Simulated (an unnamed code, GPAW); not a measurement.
# C2 in line between two Pd chains: relaxation, then transmission at several levels

Aim: the conductance of C2 in line between two Pd chains after relaxation, and whether geometry, basis or functional moves it most.

Method: unnamed-code plane waves; relaxation of the junction with the lead ends held; PAW set soft_1, in the first sound run; inputs show where later runs differ, in GPAW 26.7.0 and the unnamed code.

## (1) Set-up

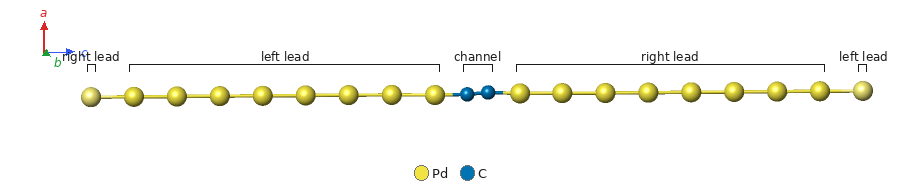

Start, viewed from the side, with the c axis across the page; palladium yellow, carbon blue. Some periodic images of atoms are drawn too.

The cell holds 18 atoms: 16 Pd and 2 C. Its edges and angles: a = 9.000 Å, b = 9.000 Å, c = 42.457 Å, α = 90.0°, β = 90.0°, γ = 90.0°. Regions: left lead, 8 atoms (8 Pd); channel, 2 atoms (2 C); right lead, 8 atoms (8 Pd). Vacuum lies along a and b. The structure is stacked along c, and the current runs across the ab planes.

## (2) Relaxing the atoms

Transmission follows bond lengths closely, so the atoms between the held lead ends are relaxed first, from a slightly shaken start that lets symmetry break.

input.yaml reads:

```yaml
crystal:
  lattice:
    - [9.0, 0.0, 0.0]
    - [0.0, 9.0, 0.0]
    - [0.0, 0.0, 42.457]
  atoms:
    - { symbol: Pd, position: [0.5, 0.5, 0.0294415526] }
    - { symbol: Pd, position: [0.5, 0.5, 0.0883246579] }
    - { symbol: Pd, position: [0.5, 0.5, 0.1472077631] }
    - { symbol: Pd, position: [0.5, 0.5, 0.2060908684] }
    - { symbol: Pd, position: [0.5, 0.5, 0.2649739737] }
    - { symbol: Pd, position: [0.5, 0.5, 0.3238570789] }
    - { symbol: Pd, position: [0.4985588666, 0.4962330108, 0.3832163203] }
    - { symbol: Pd, position: [0.4963072847, 0.5067130519, 0.4422762645] }
    - { symbol: C, position: [0.4988024569, 0.5019017191, 0.4865357343] }
    - { symbol: C, position: [0.5094465647, 0.4969224511, 0.5153555883] }
    - { symbol: Pd, position: [0.5017258021, 0.4990681632, 0.5591484548] }
    - { symbol: Pd, position: [0.5016892477, 0.5035874695, 0.616888217] }
    - { symbol: Pd, position: [0.5, 0.5, 0.6761429211] }
    - { symbol: Pd, position: [0.5, 0.5, 0.7350260263] }
    - { symbol: Pd, position: [0.5, 0.5, 0.7939091316] }
    - { symbol: Pd, position: [0.5, 0.5, 0.8527922369] }
    - { symbol: Pd, position: [0.5, 0.5, 0.9116753421] }
    - { symbol: Pd, position: [0.5, 0.5, 0.9705584474] }
kpoints:
  mp_grid: { grid: [1, 1, 2] }
hamiltonian:
  xc: pbe
  pseudopotentials: { kind: paw, paw: { folder: soft_1 } }
scf:
  occupations: { method: fermi_dirac, width: 0.1 }
relax:
  f_tol: 0.03
  max_steps: 80
  constraints: [{ sites: [0, 1, 2, 3, 4, 5, 12, 13, 14, 15, 16, 17] }]
```

Started as:

```sh
$ dft run input.yaml --threads 4 --pin off --max-ram 8192MiB --backend cpu --events-out ev --progress --plain --runs-dir out
```

Numbers of over 12 decimals in the logs are rounded to 6 here.

The log of the run:

```text
Engine: dft, aarch64-unknown-linux-gnu
Pseudopotentials: kind: paw
Pseudopotential: Pd, paw, valence charge 18, recommended cutoff 420 eV (normal), soft_1/Pd.paw
Pseudopotential: C, paw, valence charge 4, recommended cutoff 420 eV (normal), soft_1/C.paw
Functional definition: PBE
  parameter kappa = 0.804
  parameter beta = 0.066725
  exchange = pbe_x(kappa = kappa, mu = beta*pi^2/3)
  correlation = pbe_c(beta = beta)
Crystal: 18 atoms, lattice volume = 3439.017 Å³
Basis set: ecut = 420 eV, 67217 PW (Γ), exchange–correlation on 128×128×576 points (8 copies of the dense FFT grid, shifted against one another)
Bands: 178, of which v1, the nominal top of the filled ones, is band 148 counted from 1 (147 counted from 0)
Symmetry: 1 space group operations
Space group: P1 (ITA 1), of the structure as read, at distance tolerance 1.5e-4 Å
k-points: 2
Non-local potential: Pd, projectors of the file, l = 0: 2, l = 1: 2, l = 2: 2, l = 3: 1
Non-local potential: C, projectors of the file, l = 0: 2, l = 1: 2, l = 2: 1
PAW form: soft (Blöchl's): semilocal exchange-correlation on the pseudo side does not see the compensation charge
PAW one-centre angular grid: Pd, 590 points (default); XC on 64 Gauss nodes
PAW one-centre angular grid: C, 110 points (default); XC on 64 Gauss nodes
Initial density: superposition of atomic densities (neutral atoms: chi_scale 0, normalization atom)
Initial wavefunctions: pseudopotential atomic-orbital guess
Functional: x = pbe(κ = 0.804, μ = 0.219515), c = pbe(β = 0.066725)
SCF iter   1: F=—  HF=-112051.684638 eV  |F-HF|=—  |Δ(HF+E_count)|=         —  Δρ=5.31e-2  dr2=2.01e2  ethr=3.10e-3  ⟨swp⟩=10.0  Hψ=1755  notcnv=0
preconditioner: auto → LDOS  [metal: Δε(μ)=0.097 eV  Ē_g=3.325 eV  σ=0.100 eV  W_gap=0.24  n_scr=364 (ndim 8)  ℏωp=8.2 eV  f_vac=0.801  D(μ)=31.99/eV (n_scr^D=120)  β→1.0]
SCF iter   2: F=—  HF=-112032.939064 eV  |F-HF|=—  |Δ(HF+E_count)|=    1.87e1  Δρ=4.42e-2  dr2=1.71e2  ethr=3.10e-3  ⟨swp⟩=6.0  Hψ=1256  notcnv=0
SCF iter   3: F=—  HF=-112027.043378 eV  |F-HF|=—  |Δ(HF+E_count)|=    5.90e0  Δρ=1.45e-2  dr2=4.23e1  ethr=3.10e-3  ⟨swp⟩=3.0  Hψ=940  notcnv=0  defer=23
SCF iter   4: F=—  HF=-112026.285097 eV  |F-HF|=—  |Δ(HF+E_count)|=   7.58e-1  Δρ=1.16e-2  dr2=1.45e1  ethr=3.10e-3  ⟨swp⟩=3.0  Hψ=438  notcnv=0  defer=18
SCF iter   5: F=—  HF=-112025.247323 eV  |F-HF|=—  |Δ(HF+E_count)|=    1.04e0  Δρ=3.53e-3  dr2=1.46e0  ethr=3.10e-3  ⟨swp⟩=2.5  Hψ=424  notcnv=0  defer=13
SCF iter   6: F=—  HF=-112025.206895 eV  |F-HF|=—  |Δ(HF+E_count)|=   4.04e-2  Δρ=3.81e-3  dr2=2.80e0  ethr=4.92e-4  ⟨swp⟩=3.0  Hψ=564  notcnv=0  defer=13
SCF iter   7: F=—  HF=-112025.168201 eV  |F-HF|=—  |Δ(HF+E_count)|=   3.87e-2  Δρ=9.49e-4  dr2=6.78e-2  ethr=4.92e-4  ⟨swp⟩=1.0  Hψ=410  notcnv=0  defer=13
SCF iter   8: F=—  HF=-112025.168065 eV  |F-HF|=—  |Δ(HF+E_count)|=   1.36e-4  Δρ=6.57e-4  dr2=8.72e-2  ethr=2.29e-5  ⟨swp⟩=2.0  Hψ=383  notcnv=0  defer=13
SCF iter   9: F=—  HF=-112025.166829 eV  |F-HF|=—  |Δ(HF+E_count)|=   1.24e-3  Δρ=2.44e-4  dr2=4.15e-3  ethr=2.29e-5  ⟨swp⟩=1.0  Hψ=338  notcnv=0  defer=13
SCF iter  10: F=—  HF=-112025.168144 eV  |F-HF|=—  |Δ(HF+E_count)|=   1.32e-3  Δρ=1.57e-4  dr2=1.71e-3  ethr=1.40e-6  ⟨swp⟩=2.0  Hψ=514  notcnv=0  defer=13
SCF iter  11: F=—  HF=-112025.168136 eV  |F-HF|=—  |Δ(HF+E_count)|=   8.35e-6  Δρ=7.43e-5  dr2=3.61e-4  ethr=5.76e-7  ⟨swp⟩=1.0  Hψ=338  notcnv=0  defer=13
SCF iter  12: F=—  HF=-112025.168137 eV  |F-HF|=—  |Δ(HF+E_count)|=   1.34e-6  Δρ=3.76e-5  dr2=1.12e-4  ethr=1.22e-7  ⟨swp⟩=1.0  Hψ=338  notcnv=0  defer=13
SCF iter  13: F=-112025.168126 eV  HF=-112025.168142 eV  |F-HF|=1.63e-5  |Δ(HF+E_count)|=   5.24e-6  Δρ=1.50e-5  dr2=1.91e-5  ethr=7.60e-9  ⟨swp⟩=4.0  Hψ=1222  notcnv=0
SCF 1 converged in 13 iterations: F = -112025.168126 eV  dr2 = 1.91e-5
  greatest PAW one-centre occupation: 1.000 electrons in one spin orbital (limit 2), on the Pd atom at site 6 (counted from 0), in its partial waves of l = 0
relax step   1: F+E_penalty+E_count = -112025.16812594 eV  Δ(F+E_penalty+E_count) = +0.000e0 eV  max|allowed force component| = 4.050e0 eV/Å  Δτ_max = 0.0000 Å  (13 SCF iters, dr2 threshold 2.25e-5 eV, accepted)
Initial density: handed on by an earlier stage of this run
Initial wavefunctions: those handed on with the density
iter 1 solved again at ethr=1.08e-3 eV; its pass at ethr=3.10e-3 eV (dr2=3.19e0 eV) is discarded
SCF iter   1: F=—  HF=-112025.380764 eV  |F-HF|=—  |Δ(HF+E_count)|=         —  Δρ=3.88e-3  dr2=2.53e0  ethr=1.08e-3  ⟨swp⟩=1.0  Hψ=1113  notcnv=0  defer=18
preconditioner: auto → LDOS  [metal: Δε(μ)=0.018 eV  Ē_g=4.231 eV  σ=0.100 eV  W_gap=0.04  n_scr=364 (ndim 8)  ℏωp=8.2 eV  f_vac=0.787  D(μ)=49.60/eV (n_scr^D=248)  β→1.0]
SCF iter   2: F=—  HF=-112025.284505 eV  |F-HF|=—  |Δ(HF+E_count)|=   9.63e-2  Δρ=1.68e-3  dr2=1.24e-1  ethr=8.56e-4  ⟨swp⟩=2.0  Hψ=544  notcnv=0  defer=18
SCF iter   3: F=—  HF=-112025.296688 eV  |F-HF|=—  |Δ(HF+E_count)|=   1.22e-2  Δρ=8.48e-4  dr2=4.66e-2  ethr=4.18e-5  ⟨swp⟩=2.0  Hψ=640  notcnv=0  defer=18
SCF iter   4: F=—  HF=-112025.293937 eV  |F-HF|=—  |Δ(HF+E_count)|=   2.75e-3  Δρ=4.97e-4  dr2=1.90e-2  ethr=1.58e-5  ⟨swp⟩=2.0  Hψ=603  notcnv=0  defer=18
SCF iter   5: F=—  HF=-112025.293493 eV  |F-HF|=—  |Δ(HF+E_count)|=   4.44e-4  Δρ=3.26e-4  dr2=9.40e-3  ethr=6.41e-6  ⟨swp⟩=2.5  Hψ=457  notcnv=0  defer=18
SCF iter   6: F=—  HF=-112025.292533 eV  |F-HF|=—  |Δ(HF+E_count)|=   9.60e-4  Δρ=9.46e-5  dr2=7.50e-4  ethr=3.18e-6  ⟨swp⟩=2.0  Hψ=456  notcnv=0  defer=18
SCF iter   7: F=—  HF=-112025.292545 eV  |F-HF|=—  |Δ(HF+E_count)|=   1.18e-5  Δρ=4.56e-5  dr2=1.48e-4  ethr=2.53e-7  ⟨swp⟩=2.0  Hψ=498  notcnv=0  defer=18
SCF iter   8: F=—  HF=-112025.292659 eV  |F-HF|=—  |Δ(HF+E_count)|=   1.14e-4  Δρ=2.22e-5  dr2=4.19e-5  ethr=4.99e-8  ⟨swp⟩=2.0  Hψ=513  notcnv=0  defer=18
SCF iter   9: F=-112025.292658 eV  HF=-112025.292658 eV  |F-HF|=6.26e-7  |Δ(HF+E_count)|=   1.47e-6  Δρ=8.66e-6  dr2=6.90e-6  ethr=1.42e-8  ⟨swp⟩=4.0  Hψ=1122  notcnv=0
SCF 2 converged in 9 iterations: F = -112025.292658 eV  dr2 = 6.90e-6
  greatest PAW one-centre occupation: 1.000 electrons in one spin orbital (limit 2), on the Pd atom at site 11 (counted from 0), in its partial waves of l = 0
relax step   2: F+E_penalty+E_count = -112025.29265829 eV  Δ(F+E_penalty+E_count) = -1.245e-1 eV  max|allowed force component| = 1.008e0 eV/Å  Δτ_max = 0.0697 Å  (9 SCF iters, dr2 threshold 1.00e-4 eV, accepted)
iter 1 solved again at ethr=3.07e-4 eV; its pass at ethr=3.10e-3 eV (dr2=9.10e-1 eV) is discarded
[...]
SCF iter   7: F=—  HF=-112025.325424 eV  |F-HF|=—  |Δ(HF+E_count)|=   4.13e-5  Δρ=2.96e-5  dr2=7.53e-5  ethr=8.70e-8  ⟨swp⟩=2.0  Hψ=504  notcnv=0  defer=18
SCF iter   8: F=-112025.325435 eV  HF=-112025.325449 eV  |F-HF|=1.36e-5  |Δ(HF+E_count)|=   2.45e-5  Δρ=1.48e-5  dr2=1.63e-5  ethr=2.15e-8  ⟨swp⟩=4.0  Hψ=1115  notcnv=0
SCF 3 converged in 8 iterations: F = -112025.325435 eV  dr2 = 1.63e-5
relax step   3: F+E_penalty+E_count = -112025.32543525 eV  Δ(F+E_penalty+E_count) = -3.278e-2 eV  max|allowed force component| = 1.845e-1 eV/Å  Δτ_max = 0.1063 Å  (8 SCF iters, dr2 threshold 6.35e-5 eV, accepted)
[... from here on, the SCF cycles and remarks between the steps are left out ...]
relax step   4: F+E_penalty+E_count = -112025.39524311 eV  Δ(F+E_penalty+E_count) = -6.981e-2 eV  max|allowed force component| = 9.294e-1 eV/Å  Δτ_max = 0.1956 Å  (11 SCF iters, dr2 threshold 2.13e-6 eV, accepted)
relax step   5: F+E_penalty+E_count = -112025.46134785 eV  Δ(F+E_penalty+E_count) = -6.610e-2 eV  max|allowed force component| = 9.806e-1 eV/Å  Δτ_max = 0.1951 Å  (8 SCF iters, dr2 threshold 5.40e-5 eV, accepted)
relax step   6: F+E_penalty+E_count = -112025.47680944 eV  Δ(F+E_penalty+E_count) = -1.546e-2 eV  max|allowed force component| = 2.886e-1 eV/Å  Δτ_max = 0.2000 Å  (9 SCF iters, dr2 threshold 1.00e-4 eV, accepted)
relax step   7: F+E_penalty+E_count = -112025.49576809 eV  Δ(F+E_penalty+E_count) = -1.896e-2 eV  max|allowed force component| = 1.265e-1 eV/Å  Δτ_max = 0.0858 Å  (10 SCF iters, dr2 threshold 7.21e-6 eV, accepted)
relax step   8: F+E_penalty+E_count = -112025.49729509 eV  Δ(F+E_penalty+E_count) = -1.527e-3 eV  max|allowed force component| = 2.533e-2 eV/Å  Δτ_max = 0.0410 Å  (9 SCF iters, dr2 threshold 1.39e-6 eV, accepted)
relax step   9: F+E_penalty+E_count = -112025.49729552 eV  Δ(F+E_penalty+E_count) = -4.353e-7 eV  max|allowed force component| = 2.474e-2 eV/Å  Δτ_max = 0.0000 Å  (4 SCF iters, accepted)
relax step  10: F+E_penalty+E_count = -112025.49772244 eV  Δ(F+E_penalty+E_count) = -4.269e-4 eV  max|allowed force component| = 3.169e-2 eV/Å  Δτ_max = 0.0499 Å  (11 SCF iters, accepted)
relax step  11: F+E_penalty+E_count = -112025.49783056 eV  Δ(F+E_penalty+E_count) = -1.081e-4 eV  max|allowed force component| = 2.840e-2 eV/Å  Δτ_max = 0.0224 Å  (7 SCF iters, dr2 threshold 9.58e-7 eV, accepted)
relax step  12: F+E_penalty+E_count = -112025.49783098 eV  Δ(F+E_penalty+E_count) = -4.212e-7 eV  max|allowed force component| = 2.930e-2 eV/Å  Δτ_max = 0.0000 Å  (4 SCF iters, accepted)
relax step  13: F+E_penalty+E_count = -112025.49804017 eV  Δ(F+E_penalty+E_count) = -2.092e-4 eV  max|allowed force component| = 1.129e-2 eV/Å  Δτ_max = 0.0746 Å  (11 SCF iters, accepted)
SCF iter   1: F=—  HF=-112025.501887 eV  |F-HF|=—  |Δ(HF+E_count)|=         —  Δρ=7.23e-4  dr2=2.47e-2  ethr=1.03e-4  ⟨swp⟩=3.0  Hψ=643  notcnv=0  defer=18
preconditioner: auto → LDOS  [metal: Δε(μ)=0.030 eV  Ē_g=4.206 eV  σ=0.100 eV  W_gap=0.08  n_scr=364 (ndim 8)  ℏωp=8.2 eV  f_vac=0.785  D(μ)=54.04/eV (n_scr^D=306)  β→1.0]
SCF iter   2: F=—  HF=-112025.499360 eV  |F-HF|=—  |Δ(HF+E_count)|=   2.53e-3  Δρ=4.68e-4  dr2=1.01e-2  ethr=8.33e-6  ⟨swp⟩=3.0  Hψ=700  notcnv=0  defer=18
SCF iter   3: F=—  HF=-112025.496620 eV  |F-HF|=—  |Δ(HF+E_count)|=   2.74e-3  Δρ=9.86e-5  dr2=6.86e-4  ethr=3.42e-6  ⟨swp⟩=2.0  Hψ=609  notcnv=0  defer=18
SCF iter   4: F=—  HF=-112025.496639 eV  |F-HF|=—  |Δ(HF+E_count)|=   1.89e-5  Δρ=5.23e-5  dr2=2.05e-4  ethr=2.32e-7  ⟨swp⟩=2.0  Hψ=509  notcnv=0  defer=18
SCF iter   5: F=—  HF=-112025.496637 eV  |F-HF|=—  |Δ(HF+E_count)|=   1.79e-6  Δρ=2.57e-5  dr2=3.96e-5  ethr=6.91e-8  ⟨swp⟩=2.0  Hψ=509  notcnv=0  defer=18
SCF iter   6: F=—  HF=-112025.498131 eV  |F-HF|=—  |Δ(HF+E_count)|=   1.49e-3  Δρ=1.30e-5  dr2=9.50e-6  ethr=1.34e-8  ⟨swp⟩=3.0  Hψ=520  notcnv=0  defer=18
SCF iter   7: F=—  HF=-112025.498132 eV  |F-HF|=—  |Δ(HF+E_count)|=   1.10e-6  Δρ=5.31e-6  dr2=1.48e-6  ethr=3.21e-9  ⟨swp⟩=2.0  Hψ=512  notcnv=0  defer=18
SCF iter   8: F=—  HF=-112025.498132 eV  |F-HF|=—  |Δ(HF+E_count)|=   1.88e-7  Δρ=2.18e-6  dr2=3.65e-7  ethr=5.00e-10  ⟨swp⟩=2.0  Hψ=511  notcnv=0  defer=18
SCF iter   9: F=—  HF=-112025.498132 eV  |F-HF|=—  |Δ(HF+E_count)|=   5.38e-8  Δρ=1.31e-6  dr2=1.27e-7  ethr=3.38e-11  ⟨swp⟩=4.0  Hψ=1154  notcnv=0
SCF iter  10: F=-112025.498132 eV  HF=-112025.498132 eV  |F-HF|=2.38e-8  |Δ(HF+E_count)|=   1.75e-8  Δρ=6.25e-7  dr2=3.30e-8  ethr=3.38e-11  ⟨swp⟩=4.0  Hψ=1103  notcnv=0
SCF 14 converged in 10 iterations: F = -112025.498132 eV  dr2 = 3.30e-8
relax step  14: F+E_penalty+E_count = -112025.49813218 eV  Δ(F+E_penalty+E_count) = -9.201e-5 eV  max|allowed force component| = 1.566e-2 eV/Å  Δτ_max = 0.0307 Å  (10 SCF iters, accepted)
SCF converged after 10 iterations
Free energy (F): -112025.498132 eV
Harris-Foulkes:  -112025.498132 eV  (|F-HF|=2.38e-8)
Internal energy: -112023.798560 eV  (E = F + TS)
E sigma→0 (E₀):  -112024.648346 eV
Entropy (-TS):   -1.699572 eV (-94.421 meV/atom)
Fermi energy:    -3.600211 eV
--- Per-component energies (eV) ---
  E_band       = -8671.111778
  E_kinetic    = 7366.924311
  E_local      = -103044.038385  (includes V_loc(G=0)·N_el)
  E_nonlocal   = 6021.568554
  E_hartree    = 45368.210995
  E_xc         = -2256.990260
  E_vxc        = -2841.666783  (∫ρ·V_xc dr)
  E_paw        = -61213.989607  (= ΣΔE_a)
  E_vpaw       = -6910.331465  (= ΣTr[D̂ρ^β])
  E_aug_tail   = 0.003783  (compensation charges beyond the density's cutoff)
  E_ewald      = -4265.487952
  E_smearing   = -1.699572  (= −TS)
  E_closure    = 0.000000  (closes the sum)
  Σ components = -112025.498132   (vs F -112025.498132, Δ=0.00e0)
--- Forces (eV/Å), atoms counted from 1 ---
  atom   1  Pd     0.00004366     0.00035853    -0.00236399
  atom   2  Pd     0.00006716     0.00027799     0.00246353
  atom   3  Pd     0.00026298     0.00173192     0.02822928
  atom   4  Pd     0.00048190     0.00289008    -0.02611524
  atom   5  Pd    -0.00118276    -0.01046836    -0.01940831
  atom   6  Pd     0.00117274     0.00453815     0.26803799
  atom   7  Pd    -0.00003752     0.00109071     0.00142108
  atom   8  Pd     0.00075533    -0.00354255     0.00767494
  atom   9  C      0.00085204     0.00862401    -0.01566087
  atom  10  C     -0.00550797    -0.00805799     0.00778698
  atom  11  Pd     0.00236810     0.00344035    -0.00212567
  atom  12  Pd     0.00001725     0.00024026    -0.00520500
  atom  13  Pd    -0.00086927    -0.00615206    -0.26071165
  atom  14  Pd     0.00268738     0.01023791     0.01768202
  atom  15  Pd    -0.00061209    -0.00295138     0.02644790
  atom  16  Pd    -0.00038343    -0.00171325    -0.02799500
  atom  17  Pd    -0.00002596    -0.00022870    -0.00247903
  atom  18  Pd    -0.00008574    -0.00034006     0.00237859
  max |Σ_I F_I| component: 5.75e-5 eV/Å
--- Relaxed structure (14 steps of the walk, 14 accepted, 0 SCFs on fresh bases) ---
  F+E_penalty+E_count = -112025.49813218 eV   max|allowed force component| = 1.566e-2 eV/Å
  atoms:
    - { symbol: Pd, position: [0.5, 0.5, 0.029442] }
    - { symbol: Pd, position: [0.5, 0.5, 0.088325] }
    - { symbol: Pd, position: [0.5, 0.5, 0.147208] }
    - { symbol: Pd, position: [0.5, 0.5, 0.206091] }
    - { symbol: Pd, position: [0.5, 0.5, 0.264974] }
    - { symbol: Pd, position: [0.5, 0.5, 0.323857] }
    - { symbol: Pd, position: [0.496300, 0.469422, 0.384562] }
    - { symbol: Pd, position: [0.510145, 0.566253, 0.442200] }
    - { symbol: C, position: [0.502317, 0.511504, 0.485182] }
    - { symbol: C, position: [0.498055, 0.488011, 0.515060] }
    - { symbol: Pd, position: [0.485401, 0.433364, 0.557976] }
    - { symbol: Pd, position: [0.507580, 0.529773, 0.615504] }
    - { symbol: Pd, position: [0.5, 0.5, 0.676143] }
    - { symbol: Pd, position: [0.5, 0.5, 0.735026] }
    - { symbol: Pd, position: [0.5, 0.5, 0.793909] }
    - { symbol: Pd, position: [0.5, 0.5, 0.852792] }
    - { symbol: Pd, position: [0.5, 0.5, 0.911675] }
    - { symbol: Pd, position: [0.5, 0.5, 0.970558] }
```

The job ended after 4.1 min (4 threads of Arm Neoverse V2, shared host; peak memory 5 GiB).

Step by step:

```
step  energy less that of the first step (eV)  largest force component (eV/Å)
   1                                   0.0000                          4.0505
   2                                  -0.1245                          1.0080
   3                                  -0.1573                          0.1845
   4                                  -0.2271                          0.9294
   5                                  -0.2932                          0.9806
   6                                  -0.3087                          0.2886
   7                                  -0.3276                          0.1265
   8                                  -0.3292                          0.0253
   9                                  -0.3292                          0.0247
  10                                  -0.3296                          0.0317
  11                                  -0.3297                          0.0284
  12                                  -0.3297                          0.0293
  13                                  -0.3299                          0.0113
  14                                  -0.3300                          0.0157
```

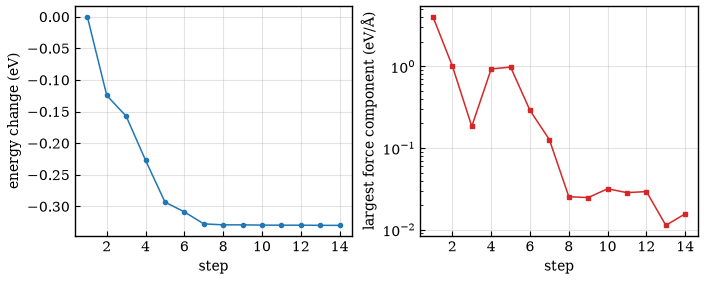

Energy and largest force along the relaxation.

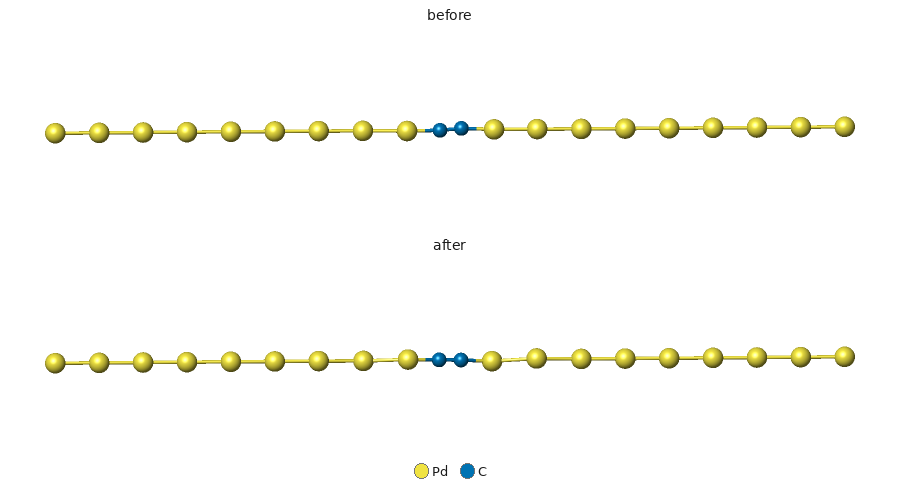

The structure before and after the relaxation, drawn at the same scale.

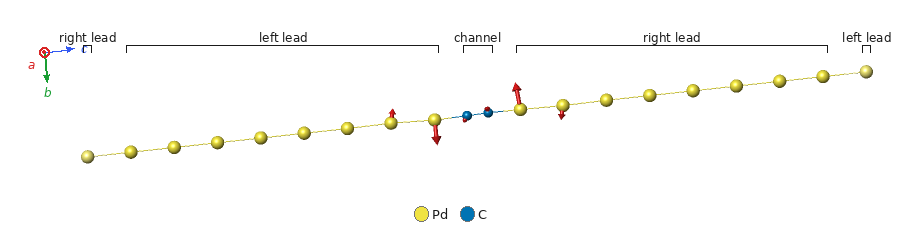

Displacements in the relaxation, exaggerated; the longest in the cell stands for 0.61 Å. Some periodic images of atoms are drawn too.

The atoms that moved most (Å):

```
atom      dx      dy      dz  length
Pd11  -0.147  -0.591  -0.050   0.611
 Pd8   0.125   0.536  -0.003   0.550
 Pd7  -0.020  -0.241   0.057   0.249
Pd12   0.053   0.236  -0.059   0.249
 C10  -0.103  -0.080  -0.013   0.131
  C9   0.032   0.086  -0.057   0.109
```

Numbers from this step:

```
free energy         : -112025.4981 eV
smearing term TS    : 1.700 eV
symmetry operations : 1
```

The relaxation lowered the energy of the cell by 0.330 eV.

[end of part 1 of 4]

[Logs are printed without paths, hosts, clocks, repeated set-up lines and the standing remarks that a program may print on its own settings, such as how far it seeks lower states.]

[Hosts, paths, dates, database ids (printed as entryN), source tags and the programs' standing remarks are cut or masked in the printed files.]
